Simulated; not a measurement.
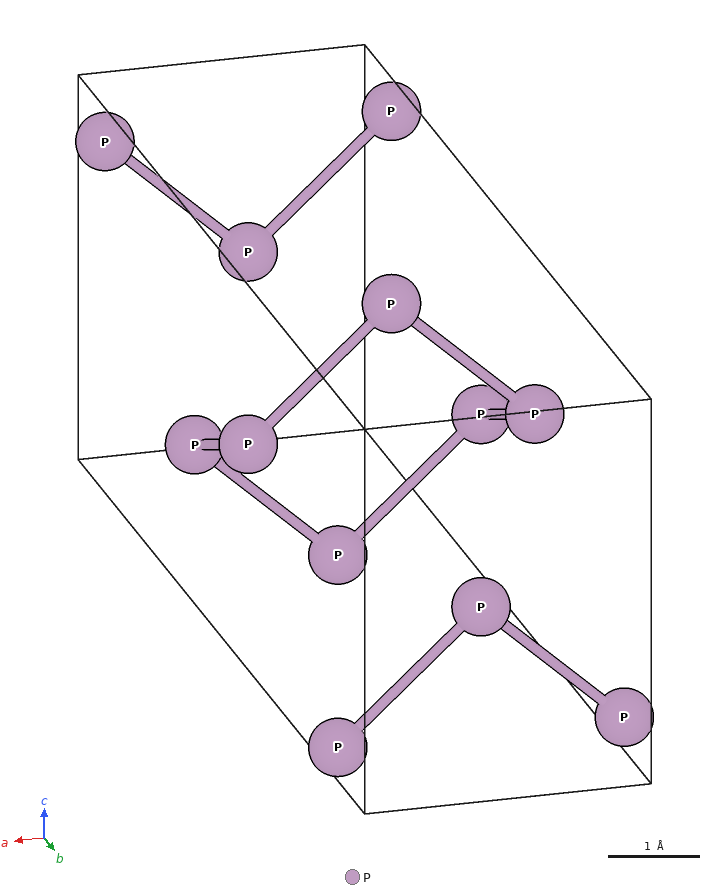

The figure gives a ball-and-stick picture of the atoms, viewed along [111]. The box is the conventional unit cell; atoms on or close to its faces, edges and corners are drawn wherever they repeat.

Unit-cell dimensions: a = 3.309 Å, b = 11.329 Å, c = 4.572 Å, α = 90.00°, β = 90.00°, γ = 90.00°.

Treated as bonds: P–P up to 2.48 Å (cut-off distances).

**How many atoms make up the cell?**

8 (phosphorus), counting shared atoms by their share.

**What are the crystal system and the lattice centring?**

Base-centred orthorhombic.

**Is the bonded network molecular, chain-like, layered or three-dimensional?**

The contacts within bonding distance build P layers parallel to (010).

The cell started as a structure type known for this element. Earlier steps of the study may have refined or changed the cell and positions. It was run through an electronic-structure code as a DFT input.

Cost: a run of the calculation behind this (4 atoms in its input, 3 SCF iterations) took 5.2 min (wall time) on 4 threads (processor not recorded). The program was a development build.
